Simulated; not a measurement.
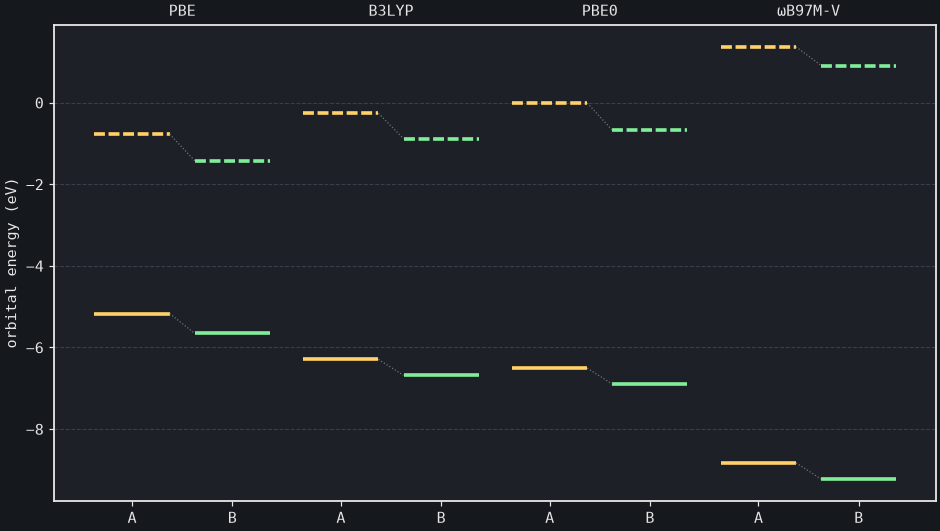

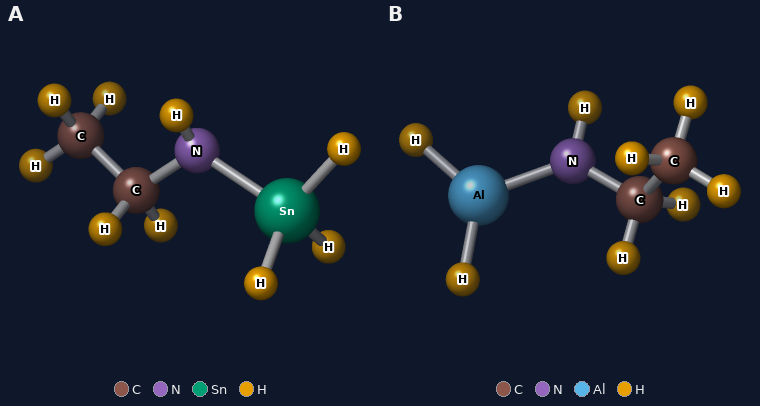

One change: A, C₂H₉NSn (SMILES CC[NH][SnH3]), becomes B, C₂H₈AlN (SMILES CC[NH][AlH2]). SnH₃ on N is replaced by AlH₂. HOMO (solid) and LUMO (dashed) computed in def2-TZVPP at PBE0-D4/def2-TZVP geometries, both minima by their frequencies, gas phase. Empty levels above zero depend strongly on the basis.

### What does the change do to HOMO and LUMO?

PBE: the HOMO falls by 0.49 eV, the LUMO falls by 0.65 eV, and the separation goes from 4.40 to 4.23 eV. B3LYP: the HOMO falls by 0.39 eV, the LUMO falls by 0.62 eV, and the separation goes from 6.03 to 5.80 eV. PBE0: the HOMO falls by 0.39 eV, the LUMO falls by 0.67 eV, and the separation goes from 6.50 to 6.22 eV. ωB97M-V: the HOMO falls by 0.40 eV, the LUMO falls by 0.46 eV, and the separation goes from 10.20 to 10.14 eV.

### Do the functionals agree on the effect?

They agree on the direction for both levels; the HOMO shift lies between −0.49 and −0.39 eV and the LUMO shift between −0.67 and −0.46 eV, while the separations themselves differ by up to 5.9 eV between functionals.

Known limits of this run: core potentials past krypton; spin-orbit coupling is left out, and with Sn it can shift these values; one conformer of each flexible molecule.
